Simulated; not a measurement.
# One crystal, many levels of theory: Y2CF2 (MXene monolayer)

Aim: the gap of Y2CF2 (MXene monolayer) at several levels of theory on one structure, with the time that each takes.

Calculated with an electronic-structure code; density functionals, hybrids and G0W0, plane waves, PAW.

**1. The structure**

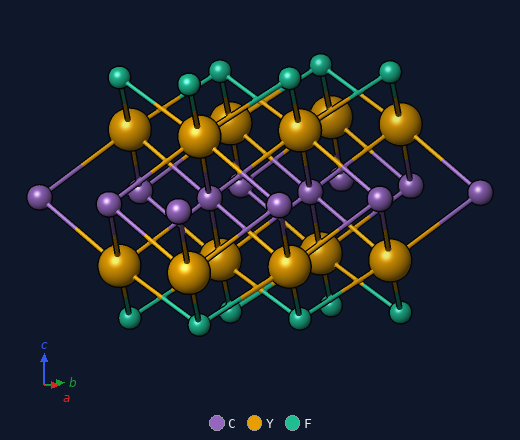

The cell as given, from the side, with the c axis up (carbon purple, yttrium orange, fluorine teal). 2×3×1 cells are drawn. Some periodic images of atoms are drawn too.

The cell holds 5 atoms: 1 C, 2 Y and 2 F. Cell: a = 3.555 Å, b = 3.555 Å, c = 33.400 Å, α = 90.0°, β = 90.0°, γ = 120.0°. Vacuum lies along c.

The structure was relaxed with PBE-D3(BJ). The runs that relaxed it are not among those shown. The default PAW set here is soft_2. Its files were made with PBE. The Coulomb interaction is cut off across the vacuum.

**2. PBE on the 6×6×1 mesh**

The cheap functional maps the bands first; the places of the edges decide which points the dearer methods must see.

This step: DFT, PBE, plane waves, PAW.

Input file input.yaml:

```yaml
crystal:
  lattice:
    - [3.5545917742, 0.0, 0.0]
    - [-1.7772958871, 3.0783667766, 0.0]
    - [0.0, 0.0, 33.4]
  atoms:
    - { symbol: C, position: [0.0, 0.0, 0.5] }
    - { symbol: "Y", position: [0.3333333333, 0.6666666667, 0.5410538645] }
    - { symbol: "Y", position: [0.6666666667, 0.3333333333, 0.4589461355] }
    - { symbol: F, position: [0.6666666667, 0.3333333333, 0.5762566794] }
    - { symbol: F, position: [0.3333333333, 0.6666666667, 0.4237433206] }
  periodic: [true, true, false]
kpoints:
  mp_grid: { grid: [6, 6, 1] }
  band_path:
    path:
      - [0, 0, 0]
      - [0.5, 0, 0]
      - [0.3333333333333, 0.3333333333333, 0]
      - [0, 0, 0]
    npoints: 10
hamiltonian:
  xc: pbe
scf:
  occupations: { method: fermi_dirac, width: 0.02 }
  n_extra_bands: 5
output:
  eigenvalues: true
  write_density: true
  write_potential: true
  elf: true
  volumetric_format: npy
```

The run is started by

```bash
$ dft run input.yaml --threads 4 --pin off --max-ram 17510MiB --backend cpu --events-out ev --progress --plain --runs-dir out
```

Numbers of over 12 decimals in the logs are rounded to 6 here.

Output:

```text
scf.n_extra_bands = 5 over 20 filled bands (N_el = 40.0): the run solves 25 bands
Engine: dft, aarch64-unknown-linux-gnu
Pseudopotentials: kind: paw
Pseudopotential: C, paw, valence charge 4, recommended cutoff 420 eV (normal), C.paw
Pseudopotential: Y, paw, valence charge 11, recommended cutoff 420 eV (normal), Y.paw
Pseudopotential: F, paw, valence charge 7, recommended cutoff 420 eV (normal), F.paw
Functional definition: PBE
  parameter kappa = 0.804
  parameter beta = 0.066725
  exchange = pbe_x(kappa = kappa, mu = beta*pi^2/3)
  correlation = pbe_c(beta = beta)
Crystal: 5 atoms, lattice volume = 365.474 Å³
Basis set: ecut = 420 eV, 7053 PW (Γ)
Bands: 25, of which v1, the nominal top of the filled ones, is band 20 counted from 1 (19 counted from 0)
Symmetry: 12 space group operations
Space group: P-3m1 (ITA 164), of the structure as read, at distance tolerance 7.1e-5 Å
k-points: 7 of 36
Non-local potential: C, projectors of the file, l = 0: 2, l = 1: 2, l = 2: 1
Non-local potential: Y, projectors of the file, l = 0: 3, l = 1: 2, l = 2: 2, l = 3: 1
Non-local potential: F, projectors of the file, l = 0: 2, l = 1: 2, l = 2: 1
PAW form: soft (Blöchl's): semilocal exchange-correlation on the pseudo side does not see the compensation charge
PAW one-centre angular grid: C, 110 points (default); XC on 64 Gauss nodes
PAW one-centre angular grid: Y, 590 points (default); XC on 64 Gauss nodes
PAW one-centre angular grid: F, 110 points (default); XC on 64 Gauss nodes
Initial density: superposition of atomic densities (neutral atoms: chi_scale 0, normalization atom), corrected by the library's trained network
Initial wavefunctions: pseudopotential atomic-orbital guess
Functional: x = pbe(κ = 0.804, μ = 0.219515), c = pbe(β = 0.066725)
SCF iter   1: F=—  HF=-9571.437911 eV  |F-HF|=—  |Δ(HF+E_count)|=         —  Δρ=2.20e-3  dr2=1.70e-2  ethr=1.77e-3  ⟨swp⟩=10.6  Hψ=1194  notcnv=0
preconditioner: auto → Resta (q_TF=auto, 1.887 Å⁻¹)  ε∞=1.6  [insulator: Δε(μ)=1.071 eV  Ē_g=14.664 eV  σ=0.020 eV  W_gap=1.00  n_scr=20 (ndim 8)  ℏωp=11.0 eV  f_vac=0.768  D(μ)=0.00/eV (n_scr^D=0)  ε∞_Penn≈1.6  vacuum switching on, ρ_ref=1.6e-2 e/Å³]
SCF iter   2: F=—  HF=-9571.434383 eV  |F-HF|=—  |Δ(HF+E_count)|=   3.53e-3  Δρ=1.11e-3  dr2=5.01e-3  ethr=4.24e-5  ⟨swp⟩=4.7  Hψ=448  notcnv=0  defer=6
SCF iter   3: F=—  HF=-9571.434068 eV  |F-HF|=—  |Δ(HF+E_count)|=   3.15e-4  Δρ=7.07e-4  dr2=2.30e-3  ethr=1.25e-5  ⟨swp⟩=2.1  Hψ=267  notcnv=0  defer=6
SCF iter   4: F=—  HF=-9571.433739 eV  |F-HF|=—  |Δ(HF+E_count)|=   3.29e-4  Δρ=1.26e-4  dr2=4.25e-5  ethr=5.76e-6  ⟨swp⟩=3.0  Hψ=338  notcnv=0  defer=6
SCF iter   5: F=—  HF=-9571.433754 eV  |F-HF|=—  |Δ(HF+E_count)|=   1.50e-5  Δρ=6.78e-5  dr2=1.21e-5  ethr=1.06e-7  ⟨swp⟩=3.0  Hψ=373  notcnv=0  defer=6
SCF iter   6: F=—  HF=-9571.433758 eV  |F-HF|=—  |Δ(HF+E_count)|=   3.81e-6  Δρ=2.36e-5  dr2=1.11e-6  ethr=3.01e-8  ⟨swp⟩=3.3  Hψ=361  notcnv=0  defer=6
SCF iter   7: F=—  HF=-9571.433759 eV  |F-HF|=—  |Δ(HF+E_count)|=   8.91e-7  Δρ=5.21e-6  dr2=1.06e-7  ethr=2.78e-9  ⟨swp⟩=3.0  Hψ=332  notcnv=0  defer=6
SCF iter   8: F=-9571.433758 eV  HF=-9571.433759 eV  |F-HF|=2.78e-8  |Δ(HF+E_count)|=   2.09e-8  Δρ=3.57e-6  dr2=3.99e-8  ethr=2.50e-10  ⟨swp⟩=12.0  Hψ=713  notcnv=0
SCF 1 converged in 8 iterations: F = -9571.433758 eV  dr2 = 3.99e-8
[...]
NSCF: frozen V_eff on 31 k-points
WARN: The output density's exchange-correlation potential varies sharply where the density is thin. Do not read a vacuum level from v_tot or v_xc, or from such a field of the output density. On a cell that repeats whose density bears no net charge and no dipole along the vacuum's axis use v_es (v_loc + v_h of the components); under efield.dipole_correction with no amplitude use v_es + v_field, which holds any externa [...]
SCF converged after 8 iterations
Free energy (F): -9571.433758 eV
Harris-Foulkes:  -9571.433759 eV  (|F-HF|=2.78e-8)
Internal energy: -9571.433758 eV  (E = F + TS)
E sigma→0 (E₀):  -9571.433758 eV
Fermi energy:    -3.726340 eV
--- Per-component energies (eV) ---
  E_band       = -781.450790
  E_kinetic    = 1114.407519
  E_local      = -84269.661913  (includes V_loc(G=0)·N_el)
  E_nonlocal   = 272.406863
  E_hartree    = 41506.160055
  E_xc         = -557.741811
  E_vxc        = -666.693067  (∫ρ·V_xc dr)
  E_paw        = -6150.191881  (= ΣΔE_a)
  E_vpaw       = -244.234648  (= ΣTr[D̂ρ^β])
  E_aug_tail   = 0.004140  (compensation charges beyond the density's cutoff)
  E_ewald      = 38513.183269
  E_smearing   = -0.000000  (= −TS)
  E_closure    = -0.000000  (closes the sum)
  Σ components = -9571.433758   (vs F -9571.433758, Δ=0.00e0)
--- Band table (eV; the first three rows and the last of 7) ---
  k-point 0: bands = [... 16 lower, -9.8751, -5.7817, -4.2781, -4.2781, -1.4474 (-1.4474°), -1.2810, -1.1059, -1.1059, ... 1 higher]
  k-point 1: bands = [... 16 lower, -9.7821, -5.4890, -4.9436, -4.3606, -1.8942, -1.1492 (-1.1492°), -0.8637, -0.6837, ... 1 higher]
  k-point 2: bands = [... 16 lower, -9.8802, -5.6836, -5.0485, -4.4365, -2.8111, -0.4433, 0.1360 (0.1360°), 0.2592, ... 1 higher]
  k-point 6: bands = [... 16 lower, -9.8061, -5.5145, -5.5145, -4.9004, -1.2726, -0.2887, -0.2887, 0.3845, ... 1 higher]
  ° read free of the cell's end (the report's vacuum.weakly_bound_levels)
```

It took 3.5 s on 4 threads of Arm Neoverse V1, shared host; peak memory 0.65 GiB; 13 s of CPU time.

In the SCF lines HF is the Harris–Foulkes energy and dr2 the Hartree energy of the density residual, in eV; the loop may stop once dr2 is under the threshold and the program's other checks hold. Hψ counts applications of the Hamiltonian.

This step gave:

```
filled bands                    : 20
gap                             : 1.111 eV
valence top at                  : Γ
conduction bottom at            : k = (0.000, -0.500, 0.000)
least direct gap                : 1.277 eV
cell height                     : 33.4 Å
thickness between outer atoms   : 5.094 Å
ionisation potential (top face) : 4.278 eV
electron affinity (top face)    : 3.168 eV
```

The gap is indirect, with the least direct gap 0.17 eV higher.

**3. PBE+SOC on the 6×6×1 mesh**

The many-body steps leave out spin-orbit coupling, so its effect is taken from a two-component run, with twice the bands.

This step: DFT, PBE with spin-orbit coupling, plane waves, PAW.

input.yaml, as its differences from that of step 2:

```diff
@@ -16,7 +16,7 @@
     path:
-      - [0, 0, 0]
-      - [0.5, 0, 0]
-      - [0.3333333333333, 0.3333333333333, 0]
-      - [0, 0, 0]
-    npoints: 10
+      - [0.0, 0.0, 0.0]
+      - [0.5, 0.0, 0.0]
+      - [0.3333333333, 0.3333333333, 0.0]
+      - [0.0, -0.5, 0.0]
+    npoints: 1
 hamiltonian:
@@ -25,3 +25,6 @@
   occupations: { method: fermi_dirac, width: 0.02 }
-  n_extra_bands: 5
+  n_extra_bands: 10
+magnetization:
+  noncollinear: true
+  spin_orbit: true
 output:
```

Output:

```text
[...]
non-collinear run that drives no moment, with spin-orbit: no starting moment large enough to seed its density (crystal.atoms[].spin), no starting occupations that ask for one, no magnetisation constraint and no magnetic field, so the semilocal B_xc is pinned to zero
Crystal: 5 atoms, lattice volume = 365.474 Å³
Basis set: ecut = 420 eV, 7053 PW (Γ)
Bands: 50, of which v1, the nominal top of the filled ones, is band 40 counted from 1 (39 counted from 0)
Symmetry: 12 space group operations + 12 with time reversal
[...]
k-points: 7 of 36
Projection manifold: j_resolved (fully-relativistic pseudo-atomic orbitals)
[...]
SCF iter   1: F=—  HF=-9578.474991 eV  |F-HF|=—  |Δ(HF+E_count)|=         —  Δρ=5.76e-2  dr2=2.20e1  dr2_m=0.00e0 (ungated)  ethr=3.10e-3  |M|=0.00e0 ∫|m|=0.00e0 μB  |m|>n=0.0e0 m-floor=0.0e0 τ_xc=0.0e0  β_m=0.30  ⟨swp⟩=10.7  Hψ=1187  notcnv=0
[...]
site 1: m = (+0.0000, +0.0000, +0.0000) μB, |m| = 0.0000 μB  (R = 0.98 Å)
  site 2: m = (+0.0000, +0.0000, +0.0000) μB, |m| = 0.0000 μB  (R = 0.98 Å)
  site 3: m = (+0.0000, +0.0000, +0.0000) μB, |m| = 0.0000 μB  (R = 0.98 Å)
  site 4: m = (+0.0000, +0.0000, +0.0000) μB, |m| = 0.0000 μB  (R = 0.98 Å)
Free energy (F): -9572.888146 eV
[...]
Internal energy: -9572.888146 eV  (E = F + TS)
E sigma→0 (E₀):  -9572.888146 eV
Fermi energy:    -3.724988 eV
[...]
--- Band table (eV; the first three rows and the last of 7) ---
  k-point 0: bands = [... 36 lower, -4.2803, -4.2803, -4.2736, -4.2736, -1.4475 (-1.4475°), -1.4475 (-1.4475°), -1.2811, -1.2811, ... 6 higher]
  k-point 1: bands = [... 36 lower, -4.9425, -4.9425, -4.3594, -4.3594, -1.8931, -1.8931, -1.1499 (-1.1499°), -1.1499 (-1.1499°), ... 6 higher]
  k-point 2: bands = [... 36 lower, -5.0476, -5.0476, -4.4343, -4.4343, -2.8098, -2.8098, -0.4438, -0.4438, ... 6 higher]
  k-point 6: bands = [... 36 lower, -5.4947, -5.4947, -4.8981, -4.8981, -1.2716, -1.2716, -0.2989, -0.2989, ... 6 higher]
  ° read free of the cell's end (the report's vacuum.weakly_bound_levels)
[key lines of the parts left out:]
SCF converged after 9 iterations
Magnetization: |M| = 0.0000 μB,  M = (+0.0000, +0.0000, +0.0000) μB
```

Run time: 17 s. Hardware: 4 threads; peak memory 1.4 GiB.

This step gave:

```
gap                             : 1.108 eV
valence top at                  : Γ
conduction bottom at            : M
least direct gap                : 1.275 eV
cell height                     : 33.4 Å
thickness between outer atoms   : 5.094 Å
ionisation potential (top face) : 4.274 eV
electron affinity (top face)    : 3.166 eV
```

The gap is that of PBE.

**4. HSE06 on the 6×6×1 mesh**

The screened hybrid is the usual rung above semilocal functionals: a quarter of exact exchange, cut off beyond a few ångström.

This step: DFT, HSE06, plane waves, PAW.

input.yaml, as its differences from that of step 3:

```diff
@@ -22,14 +22,7 @@
 hamiltonian:
-  xc: pbe
+  xc: hse06
 scf:
-  occupations: { method: fermi_dirac, width: 0.02 }
-  n_extra_bands: 10
-magnetization:
-  noncollinear: true
-  spin_orbit: true
+  occupations: { method: fixed }
+  n_extra_bands: 5
 output:
   eigenvalues: true
-  write_density: true
-  write_potential: true
-  elf: true
-  volumetric_format: npy
```

Output:

```text
[...]
davidson cushion auto → on  (no smearing: the cushion is to keep the highest requested band from converging to the state above it; pin scf.eigensolver.cushion to override)
Crystal: 5 atoms, lattice volume = 365.474 Å³
Basis set: ecut = 420 eV, 7053 PW (Γ)
Bands: 25, of which v1, the nominal top of the filled ones, is band 20 counted from 1 (19 counted from 0)
[... 1 set-up line as in the run before ...]
[...]
k-points: 7 of 36
[...]
k-point 0: bands = [... 16 lower, -11.4120, -6.3565, -4.6427, -4.6427, -1.0844, -0.9241, -0.4584, -0.4504, ... 1 higher]
  k-point 1: bands = [... 16 lower, -11.3173, -6.0480, -5.3738, -4.7330, -1.3477, -0.7287, -0.4945, -0.0972, ... 1 higher]
  k-point 2: bands = [... 16 lower, -11.4472, -6.2571, -5.5758, -4.8315, -2.3529, 0.1052, 0.6327, 0.8723, ... 1 higher]
  k-point 6: bands = [... 16 lower, -11.3773, -6.0721, -6.0721, -5.4004, -0.6669, 0.4070, 0.4070, 1.1122, ... 1 higher]
  the weakly bound empty levels are not read free of the cell's end (exact_exchange)
[key lines of the parts left out:]
Free energy (F): -9576.275552 eV
Fermi energy:    -4.642673 eV
```

Wall time 88 s (4 threads); peak memory 5.3 GiB.

This step gave:

- gap: 1.896 eV
- valence top at: Γ
- conduction bottom at: M
- least direct gap: 2.106 eV
- ionisation potential (top face): 4.643 eV
- electron affinity (top face): 2.746 eV

The gap stands +0.79 eV against PBE.

**5. G0W0@PBE, 6×6×1 mesh, 338 empty bands, screening to 55 eV**

G0W0 replaces the xc potential by the self-energy, built once from these orbitals. Only a window of levels is corrected, while the sums run over the empty bands that the input names.

This step: G0W0 on PBE, plane waves, PAW.

input.yaml, as its differences from that of step 4:

```diff
@@ -14,15 +14,12 @@
   mp_grid: { grid: [6, 6, 1] }
-  band_path:
-    path:
-      - [0.0, 0.0, 0.0]
-      - [0.5, 0.0, 0.0]
-      - [0.3333333333, 0.3333333333, 0.0]
-      - [0.0, -0.5, 0.0]
-    npoints: 1
 hamiltonian:
-  xc: hse06
+  xc: pbe
 scf:
   occupations: { method: fixed }
-  n_extra_bands: 5
-output:
-  eigenvalues: true
+  convergence: { dr2_threshold: 1.0e-10 }
+gw:
+  n_empty_bands: 338
+  ecut_chi: 55.0
+  qp_bands: [v2, c2]
+  qp_kpoints: band_edges
+  screening: { model: contour_deformation }
```

Output:

```text
[...]
Crystal: 5 atoms, lattice volume = 365.474 Å³
Basis set: ecut = 420 eV, 7053 PW (Γ)
Bands: 25, of which v1, the nominal top of the filled ones, is band 20 counted from 1 (19 counted from 0)
[... 1 set-up line as in the run before ...]
[...]
k-points: 7 of 36
[...]
1    22     -1.1492    -5.1762    -3.3397    -9.1057  0.7553    -0.5327    -0.5594  root
[...]
6    19     -5.5144   -16.9221     2.4311   -14.1913  0.6583    -5.8220    -5.8141  root
     6    20     -4.9003   -16.7489     2.1974   -14.2571  0.6834    -5.2010    -5.1946  root
     6    21     -1.2726    -8.5919    -4.5329   -13.9268  0.6924    -0.3938    -0.4707  root
     6    22     -0.2886    -8.7291    -4.7634   -14.4152  0.6597     0.6355     0.6340  root
[key lines of the parts left out:]
SCF converged after 11 iterations
Free energy (F): -9571.433759 eV
Fermi energy:    -4.278027 eV
```

Run time: 1.9 min. Hardware: 4 threads; peak memory 2.3 GiB; 7.4 min of CPU time.

This step gave:

| Property | Result |
| --- | --- |
| bands summed | 358 |
| plane waves in the screening matrix | 341 |
| G0W0 gap on the mesh | 1.987 eV |
| k of the valence top | 0, 0, 0 |
| k of the conduction bottom | 0, -0.5, 0 |
| starting gap on the mesh | 1.111 eV |
| least direct G0W0 gap on the computed points | 2.171 eV |

The gap on the mesh goes from 1.11 eV to 1.99 eV, a correction of +0.88 eV. Between the two edge states, bare exchange in place of the xc potential would open the gap by 6.43 eV, and correlation takes back 5.56 eV.

**6. Gap and cost by level**

Times are wall times on 4 threads of Arm Neoverse V1, shared host, good to a factor of about two. G0W0 rows are gaps on the mesh, lowered by the amount that the mesh misses the start's edges, a rough step that assumes the same correction there, and left as they are where G0W0 moved an edge. Each GW time includes its own self-consistent start, and the row with a band path holds that path's cost.

| level | mesh | empty bands, cutoff | gap (eV) | least direct gap (eV) | time |
| --- | --- | --- | --- | --- | --- |
| PBE | 6×6×1 | - | 1.11 | 1.28 | 3.5 s |
| PBE+SOC | 6×6×1 | - | 1.11 | 1.28 | 17 s |
| HSE06 | 6×6×1 | - | 1.90 | 2.11 | 88 s |
| G0W0@PBE | 6×6×1 | 338, 55 eV | 1.99 | - | 1.9 min |

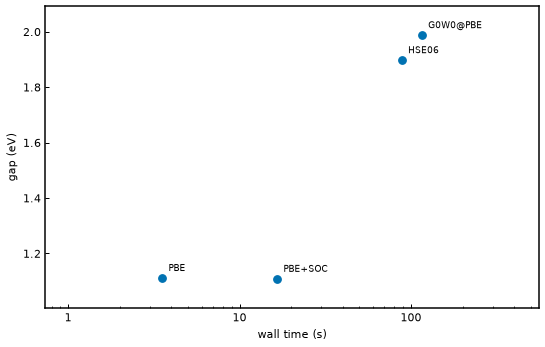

Gap against wall time for each level.

**7. What came out**

```json
{"PBE": "1.11 eV", "PBE+SOC": "1.11 eV", "HSE06": "1.90 eV", "G0W0@PBE": "1.99 eV (358 bands)", "how G0W0 is read": "gap on the mesh, lowered by the amount that the mesh misses the start's edges, a rough step that assumes the same correction there", "known limits": "not at the basis limit; coarse mesh for a sheet; no spin-orbit coupling"}
```

In words: The lowest rung within 0.25 eV of G0W0@PBE is HSE06 (1.90 eV). Of the functionals, HSE06 lies nearest G0W0@PBE (−0.09 eV). Spin-orbit coupling changes the PBE gap by −0.003 eV; only rows marked SOC hold it. Bands and cutoff are finite, so the gap is not at the basis limit. The miss can reach some tenths of an eV and take either sign; the mesh is an error of its own. The mesh in the plane is coarse for a sheet; gap and any exciton binding can still move on denser ones.

[Paths, hosts, dates, memory and timing lines, banners, echoed tables and standing remarks are left out of the program output.]

[Logs are printed without paths, hosts, clocks, repeated set-up lines and the standing remarks that a program may print on its own settings, such as how far it seeks lower states.]

[Runs of the session that timed out or met a known fault of the program may be left out.]

[Cells called generated may have been cut or substituted from an entry of the Crystallography Open Database or the Materials Project.]

[Hosts, paths, dates, database ids (printed as entryN), source tags and the programs' standing remarks are cut or masked in the printed files.]
